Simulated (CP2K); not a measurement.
# Methyl thiocyanate: C 1s absorption

The C K edge of one free molecule of methyl thiocyanate (C₂H₃NS), computed by linear-response time-dependent DFT in CP2K (PBE with 45 % exact exchange, aug-cc-pVDZ basis) at a relaxed geometry; the core level is corrected by the GW2X method. Each line is drawn as a Gaussian of 0.5 eV full width. Dashed lines mark the ionisation thresholds.

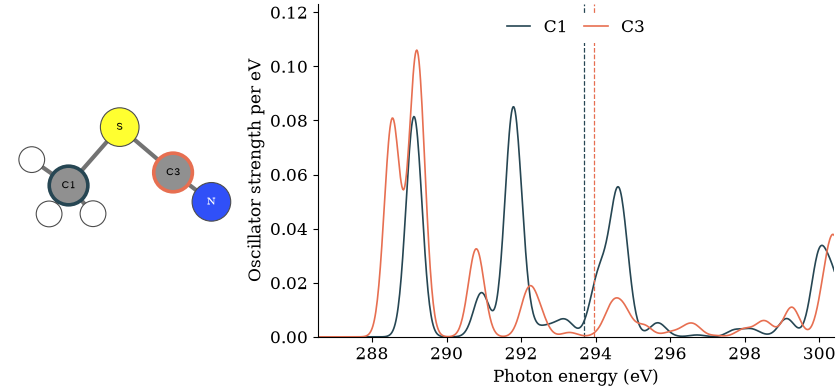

The first maxima lie at 288.6 eV for C3 (bonded to N and S) and 289.1 eV for C1 (bonded to S and three H). Their ionisation energies agree to within 0.3 eV. Against measured spectra such C 1s lines come out up to 2.5 eV too high, by how much varies from molecule to molecule. Vibrations aren't included. Above the threshold the continuum is cut into single lines by the finite basis, so their positions mean little.

The run (CP2K, core-level spectrum, PBEh(45%), all-electron, C2H3NS, 7 atoms, basis aug-cc-pVDZ) took 18 s on 2 threads of Arm Neoverse V1, shared host.
